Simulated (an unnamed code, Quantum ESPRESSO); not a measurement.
# Cd2SeS (invented, CuAu-ordered zincblende type): band edges in two programs

Wanted: the same band-edge quantities of Cd2SeS (invented, CuAu-ordered zincblende type) from two programs at one cell.

Calculated with Quantum ESPRESSO 7.5 and the unnamed code; DFT PBE, scalar-relativistic, plane waves, GBRV ultrasoft pseudopotentials, in the first sound run; inputs show where later runs differ.

**1. The structure**

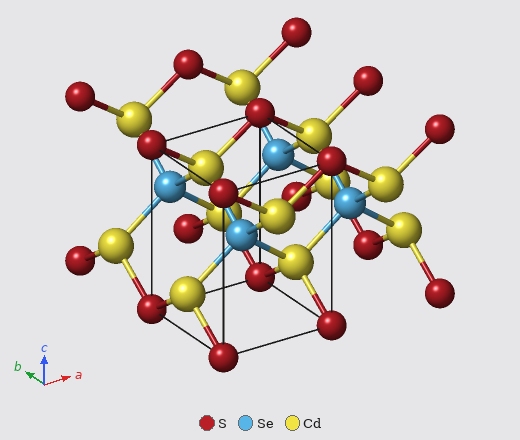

Start, viewed from a free direction; sulfur red, selenium blue, cadmium yellow. 2×2×1 cells are drawn. Some periodic images of atoms are drawn too.

**2. Ground state, Quantum ESPRESSO**

The self-consistent density of the unstrained cell, on which its band runs build.

Input file scf.in:

```
&CONTROL
  calculation = 'scf'
  prefix      = 'x'
  outdir      = './tmp'
  pseudo_dir  = './pseudo'
  tprnfor     = .true.
  tstress     = .true.
/
&SYSTEM
  ibrav       = 0
  nat         = 4
  ntyp        = 3
  ecutwfc     = 40.0
  ecutrho     = 240.0
  occupations = 'fixed'
  nbnd        = 20
/
&ELECTRONS
  conv_thr         = 1.0d-12
  mixing_beta      = 0.7
  electron_maxstep = 100
/
ATOMIC_SPECIES
 S      32.0600  S.upf
 Se     78.9710  Se.upf
 Cd    112.4140  Cd.upf
CELL_PARAMETERS angstrom
     4.284436359    0.000000000    0.000000000
     0.000000000    4.284436359    0.000000000
     0.000000000    0.000000000    6.058352114
ATOMIC_POSITIONS crystal
 S      0.000000000   0.000000000   0.000000000
 Se     0.500000000   0.500000000   0.500000000
 Cd     0.000000000   0.500000000   0.238028910
 Cd     0.500000000   0.000000000   0.761971090
K_POINTS automatic
 6 6 4 0 0 0
```

Run with:

```console
> OMP_NUM_THREADS=1 mpirun -n 4 pw.x -nk 4 -in scf.in > scf.out
```

What it wrote:

```text
Program PWSCF v.7.5

     This program is part of the open-source Quantum ESPRESSO suite
     for quantum simulation of materials; please cite
         "P. Giannozzi et al., J. Phys.:Condens. Matter 21 395502 (2009);
         "P. Giannozzi et al., J. Phys.:Condens. Matter 29 465901 (2017);
         "P. Giannozzi et al., J. Chem. Phys. 152 154105 (2020);
     in publications or presentations arising from this work. More details at

     Message from routine setup:
     using ibrav=0 with symmetry is DISCOURAGED, use correct ibrav instead

     G-vector sticks info
     --------------------
     sticks:   dense  smooth     PW     G-vecs:    dense   smooth      PW
     Sum        1245     845    241                47029    25739    4185

     Using Slab Decomposition

     bravais-lattice index     =            0
     lattice parameter (alat)  =       8.0964  a.u.
     unit-cell volume          =     750.4789 (a.u.)^3
     number of atoms/cell      =            4
     number of atomic types    =            3
     number of electrons       =        36.00
     number of Kohn-Sham states=           20
     kinetic-energy cutoff     =      40.0000  Ry
     charge density cutoff     =     240.0000  Ry
     scf convergence threshold =      1.0E-12
     mixing beta               =       0.7000
     number of iterations used =            8  plain     mixing
     Exchange-correlation= SLA  PW   PBE  PBE
                           (   1   4   3   4   0   0   0)

     celldm(1)=   8.096411  celldm(2)=   0.000000  celldm(3)=   0.000000
     celldm(4)=   0.000000  celldm(5)=   0.000000  celldm(6)=   0.000000

     crystal axes: (cart. coord. in units of alat)
               a(1) = (   1.000000   0.000000   0.000000 )
               a(2) = (   0.000000   1.000000   0.000000 )
               a(3) = (   0.000000   0.000000   1.414037 )

     reciprocal axes: (cart. coord. in units 2 pi/alat)
               b(1) = (  1.000000  0.000000  0.000000 )
               b(2) = (  0.000000  1.000000  0.000000 )
               b(3) = (  0.000000  0.000000  0.707195 )

     PseudoPot. # 1 for S  read from file:
     ./pseudo/S.upf
     Pseudo is Ultrasoft + core correction, Zval =  6.0
     Using radial grid of  907 points,  6 beta functions with:
                l(1) =   0
                l(2) =   0
                l(3) =   1
                l(4) =   1
                l(5) =   2
                l(6) =   2
     Q(r) pseudized with  8 coefficients,  rinner =    1.300   1.300   1.300
                                                       1.300   1.300

     PseudoPot. # 2 for Se read from file:
     ./pseudo/Se.upf
     Pseudo is Ultrasoft + core correction, Zval =  6.0
     Using radial grid of  877 points,  6 beta functions with:
                l(1) =   0
                l(2) =   0
                l(3) =   1
                l(4) =   1
                l(5) =   2
                l(6) =   2
     Q(r) pseudized with  8 coefficients,  rinner =    1.300   1.300   1.300
                                                       1.300   1.300

     PseudoPot. # 3 for Cd read from file:
     ./pseudo/Cd.upf
     Pseudo is Ultrasoft + core correction, Zval = 12.0
     Using radial grid of  889 points,  6 beta functions with:
                l(1) =   0
                l(2) =   0
                l(3) =   1
                l(4) =   1
                l(5) =   2
                l(6) =   2
     Q(r) pseudized with  6 coefficients,  rinner =    1.000   1.000   1.000
                                                       1.000   1.000

     atomic species   valence    mass     pseudopotential
     S                 6.00    32.06000     S ( 1.00)
     Se                6.00    78.97100     Se( 1.00)
     Cd               12.00   112.41400     Cd( 1.00)

      8 Sym. Ops. (no inversion) found

   Cartesian axes

     site n.     atom                  positions (alat units)
         1        S      tau(   1) = (   0.0000000   0.0000000   0.0000000  )
         2        Se     tau(   2) = (   0.5000000   0.5000000   0.7070186  )
         3        Cd     tau(   3) = (   0.0000000   0.5000000   0.3365817  )
         4        Cd     tau(   4) = (   0.5000000   0.0000000   1.0774554  )

     number of k points=    30
                       cart. coord. in units 2pi/alat
        k(    1) = (   0.0000000   0.0000000   0.0000000), wk =   0.0138889
        k(    2) = (   0.0000000   0.0000000   0.1767988), wk =   0.0277778
        k(    3) = (   0.0000000   0.0000000  -0.3535975), wk =   0.0138889
        k(    4) = (   0.0000000   0.1666667   0.0000000), wk =   0.0555556
        k(    5) = (   0.0000000   0.1666667   0.1767988), wk =   0.1111111
        k(    6) = (   0.0000000   0.1666667  -0.3535975), wk =   0.0555556
        k(    7) = (   0.0000000   0.3333333   0.0000000), wk =   0.0555556
        k(    8) = (   0.0000000   0.3333333   0.1767988), wk =   0.1111111
        k(    9) = (   0.0000000   0.3333333  -0.3535975), wk =   0.0555556
        k(   10) = (   0.0000000  -0.5000000   0.0000000), wk =   0.0277778
        k(   11) = (   0.0000000  -0.5000000   0.1767988), wk =   0.0555556
        k(   12) = (   0.0000000  -0.5000000  -0.3535975), wk =   0.0277778
        k(   13) = (   0.1666667   0.1666667   0.0000000), wk =   0.0555556
        k(   14) = (   0.1666667   0.1666667   0.1767988), wk =   0.1111111
        k(   15) = (   0.1666667   0.1666667  -0.3535975), wk =   0.0555556
        k(   16) = (   0.1666667   0.3333333   0.0000000), wk =   0.1111111
[...]
k(   23) = (   0.3333333   0.3333333   0.1767988), wk =   0.1111111
        k(   24) = (   0.3333333   0.3333333  -0.3535975), wk =   0.0555556
        k(   25) = (   0.3333333  -0.5000000   0.0000000), wk =   0.0555556
        k(   26) = (   0.3333333  -0.5000000   0.1767988), wk =   0.1111111
        k(   27) = (   0.3333333  -0.5000000  -0.3535975), wk =   0.0555556
        k(   28) = (  -0.5000000  -0.5000000   0.0000000), wk =   0.0138889
        k(   29) = (  -0.5000000  -0.5000000   0.1767988), wk =   0.0277778
        k(   30) = (  -0.5000000  -0.5000000  -0.3535975), wk =   0.0138889

     Dense  grid:    47029 G-vectors     FFT dimensions: (  40,  40,  60)

     Smooth grid:    25739 G-vectors     FFT dimensions: (  36,  36,  48)

     Check: negative core charge=   -0.000001

     Initial potential from superposition of free atoms

     starting charge      34.9998, renormalised to      36.0000

     negative rho (up, down):  4.405E-02 0.000E+00
     Starting wfcs are   26 randomized atomic wfcs

     per-process dynamical memory:    67.3 Mb

     Self-consistent Calculation

[...]
Davidson diagonalization with overlap
     ethr =  1.32E-09,  avg # of iterations =  2.9

     negative rho (up, down):  4.399E-02 0.000E+00

     total energy              =    -297.33278648 Ry
     estimated scf accuracy    <          5.7E-09 Ry

     iteration # 10     ecut=    40.00 Ry     beta= 0.70
     Davidson diagonalization with overlap
     ethr =  1.59E-11,  avg # of iterations =  9.9

     negative rho (up, down):  4.399E-02 0.000E+00

     total energy              =    -297.33278651 Ry
     estimated scf accuracy    <          1.5E-09 Ry

     iteration # 11     ecut=    40.00 Ry     beta= 0.70
     Davidson diagonalization with overlap
     ethr =  4.09E-12,  avg # of iterations =  2.0

     negative rho (up, down):  4.399E-02 0.000E+00

     total energy              =    -297.33278651 Ry
     estimated scf accuracy    <          7.4E-11 Ry

     iteration # 12     ecut=    40.00 Ry     beta= 0.70
     Davidson diagonalization with overlap
     ethr =  2.05E-13,  avg # of iterations =  5.8

     negative rho (up, down):  4.399E-02 0.000E+00

     total energy              =    -297.33278651 Ry
     estimated scf accuracy    <          1.6E-11 Ry

     iteration # 13     ecut=    40.00 Ry     beta= 0.70
     Davidson diagonalization with overlap
     ethr =  1.00E-13,  avg # of iterations =  2.1

     negative rho (up, down):  4.399E-02 0.000E+00

     End of self-consistent calculation

          k = 0.0000 0.0000 0.0000 (  3227 PWs)   bands (ev):

    -7.3580  -6.8794  -2.7985  -2.7985  -2.7961  -2.6133  -2.5344  -2.5344
    -2.4331  -2.4323  -2.3675  -2.0698   1.0501   3.1116   3.1116   4.8514
     4.8978   4.8978   5.5820   8.2951

          k = 0.0000 0.0000 0.1768 (  3195 PWs)   bands (ev):

    -7.2897  -6.9466  -2.7655  -2.7655  -2.7546  -2.6028  -2.5769  -2.5769
    -2.4457  -2.4239  -2.3759  -2.2355   1.4871   3.3118   3.3118   3.7350
     4.6111   4.6111   6.8112   8.4779

          k = 0.0000 0.0000-0.3536 (  3224 PWs)   bands (ev):

    -7.1544  -7.0809  -2.6976  -2.6976  -2.6544  -2.6544  -2.6524  -2.6247
    -2.4670  -2.4102  -2.4059  -2.3896   2.4635   2.5199   3.6645   3.6645
     4.1779   4.1779   8.1147   8.1595

          k = 0.0000 0.1667 0.0000 (  3194 PWs)   bands (ev):

    -7.2967  -6.8812  -2.7820  -2.7682  -2.7462  -2.6219  -2.5540  -2.5231
    -2.4368  -2.4281  -2.3823  -2.0115   1.0823   2.7141   3.2522   3.7400
     4.5623   4.8332   6.6321   8.6532

          k = 0.0000 0.1667 0.1768 (  3202 PWs)   bands (ev):

    -7.2372  -6.9386  -2.7612  -2.7564  -2.6753  -2.6367  -2.5957  -2.5316
    -2.4378  -2.4261  -2.3837  -2.1602   1.3479   2.8890   3.1806   3.4277
     4.5958   4.6201   7.0611   8.7147

          k = 0.0000 0.1667-0.3536 (  3200 PWs)   bands (ev):

    -7.1228  -7.0510  -2.7191  -2.7025  -2.6927  -2.6640  -2.5454  -2.5366
    -2.4351  -2.4090  -2.3931  -2.3700   1.9646   2.1028   3.7232   3.7593
     4.0722   4.2410   8.0912   8.2152

          k = 0.0000 0.3333 0.0000 (  3200 PWs)   bands (ev):

    -7.1508  -6.9054  -2.7382  -2.7157  -2.6518  -2.6050  -2.5734  -2.4684
    -2.4447  -2.4120  -2.4052  -1.9982   1.1276   2.3022   2.5970   3.6070
     3.8123   4.6286   7.7744   8.9382

          k = 0.0000 0.3333 0.1768 (  3205 PWs)   bands (ev):

    -7.1166  -6.9364  -2.7321  -2.7235  -2.6704  -2.6396  -2.4797  -2.4584
    -2.4282  -2.4137  -2.4010  -2.0606   0.9718   1.8277   3.1099   3.7065
     4.2524   4.5203   7.4595   8.6194

          k = 0.0000 0.3333-0.3536 (  3210 PWs)   bands (ev):

[...]
4.1055   4.3729   7.6722   7.8267

          k = 0.0000-0.5000 0.0000 (  3208 PWs)   bands (ev):

[...]
3.8926   4.4168   8.6111   8.7358

          k = 0.0000-0.5000 0.1768 (  3200 PWs)   bands (ev):

[...]
3.9002   4.4294   7.9569   8.1250

          k = 0.0000-0.5000-0.3536 (  3244 PWs)   bands (ev):

[...]
4.1974   4.4420   7.3607   7.5544

          k = 0.1667 0.1667 0.0000 (  3205 PWs)   bands (ev):

[...]
4.3537   4.3901   7.2876   9.5320

          k = 0.1667 0.1667 0.1768 (  3201 PWs)   bands (ev):

[...]
4.0721   4.5909   7.5598   9.2608

          k = 0.1667 0.1667-0.3536 (  3192 PWs)   bands (ev):

[...]
4.1198   4.3496   8.4015   8.4487

          k = 0.1667 0.3333 0.0000 (  3198 PWs)   bands (ev):

[...]
3.7559   4.1086   8.1923   9.5234

          k = 0.1667 0.3333 0.1768 (  3200 PWs)   bands (ev):

[...]
k = 0.1667 0.3333-0.3536 (  3196 PWs)   bands (ev):

[...]
k = 0.1667-0.5000 0.0000 (  3220 PWs)   bands (ev):

[...]
k = 0.1667-0.5000 0.1768 (  3204 PWs)   bands (ev):

[...]
k = 0.1667-0.5000-0.3536 (  3200 PWs)   bands (ev):

[...]
k = 0.3333 0.3333 0.0000 (  3238 PWs)   bands (ev):

[...]
k = 0.3333 0.3333 0.1768 (  3206 PWs)   bands (ev):

[...]
3.5547   3.6430   8.8189   8.9907

          k = 0.3333 0.3333-0.3536 (  3206 PWs)   bands (ev):

[...]
3.7731   3.7912   9.0360   9.1232

          k = 0.3333-0.5000 0.0000 (  3222 PWs)   bands (ev):

[...]
3.1548   3.3702   8.4619   8.9005

          k = 0.3333-0.5000 0.1768 (  3228 PWs)   bands (ev):

[...]
3.3733   3.4935   8.7386   8.8521

          k = 0.3333-0.5000-0.3536 (  3192 PWs)   bands (ev):

    -6.9397  -6.8786  -2.6606  -2.6478  -2.6276  -2.5941  -2.4607  -2.4587
    -2.4188  -2.4170  -2.0277  -1.9771   1.0256   1.1322   2.6013   2.8477
     3.4124   3.4598   9.2313   9.3967

          k =-0.5000-0.5000 0.0000 (  3176 PWs)   bands (ev):

    -6.9090  -6.8506  -2.6157  -2.6157  -2.5556  -2.5340  -2.5340  -2.5116
    -2.3701  -2.3701  -2.1209  -2.0365   1.0373   1.0373   2.9927   3.1554
     3.1554   3.3010   8.0756   8.4781

          k =-0.5000-0.5000 0.1768 (  3228 PWs)   bands (ev):

    -6.9097  -6.8509  -2.6157  -2.6157  -2.6027  -2.5445  -2.5071  -2.5071
    -2.3880  -2.3880  -2.0412  -1.9804   1.0762   1.0762   2.8574   2.9884
     2.9884   3.0833   8.8451   9.0897

          k =-0.5000-0.5000-0.3536 (  3208 PWs)   bands (ev):

    -6.9103  -6.8512  -2.6394  -2.6157  -2.6157  -2.5721  -2.4621  -2.4621
    -2.4234  -2.4234  -1.9705  -1.9290   1.1205   1.1205   2.7308   2.8252
     2.8252   2.8890   9.8105   9.8105

     highest occupied, lowest unoccupied level (ev):     4.8978    5.5820

!    total energy              =    -297.33278651 Ry
     estimated scf accuracy    <          3.0E-13 Ry

     The total energy is the sum of the following terms:
     one-electron contribution =     -84.46670559 Ry
     hartree contribution      =      68.23697679 Ry
     xc contribution           =    -116.92599592 Ry
     ewald contribution        =    -164.17706178 Ry

     convergence has been achieved in  13 iterations

     negative rho (up, down):  4.399E-02 0.000E+00

     Forces acting on atoms (cartesian axes, Ry/au):

     atom    1 type  1   force =     0.00000000    0.00000000    0.00000000
     atom    2 type  2   force =     0.00000000    0.00000000    0.00000000
     atom    3 type  3   force =     0.00000000    0.00000000    0.00002050
     atom    4 type  3   force =     0.00000000    0.00000000   -0.00002050

     Total force =     0.000029     Total SCF correction =     0.000002

     Computing stress (Cartesian axis) and pressure

     negative rho (up, down):  4.399E-02 0.000E+00
          total   stress  (Ry/bohr**3)                   (kbar)     P=        0.85
   0.00000589   0.00000000   0.00000000            0.87        0.00        0.00
   0.00000000   0.00000589   0.00000000            0.00        0.87        0.00
   0.00000000   0.00000000   0.00000551            0.00        0.00        0.81

     Writing all to output data dir ./tmp/x.save/ :
     XML data file, charge density, pseudopotentials, collected wavefunctions

   JOB DONE.
```

Elapsed: 32 s, on 4 MPI ranks of Arm Neoverse N1, shared host; peak memory 0.12 GiB; 2.2 min of CPU time.

This step gave:

- free energy: -4045.4186 eV
- energy per atom: -1011.3547 eV
- volume per atom: 27.80 Å³
- pressure: 0.085 GPa
- gap on the ground-state mesh: 0.6842 eV

At this level the gap is 0.68 eV on the k-mesh of the self-consistent run, which can miss the band edges.

[end of part 1 of 5]

[Launcher and loader lines and one remark on files are left out of these logs.]

[Logs are printed without paths, hosts, clocks, repeated set-up lines and the standing remarks that a program may print on its own settings, such as how far it seeks lower states.]

[Hosts, paths, dates, database ids (printed as entryN), source tags and the programs' standing remarks are cut or masked in the printed files.]
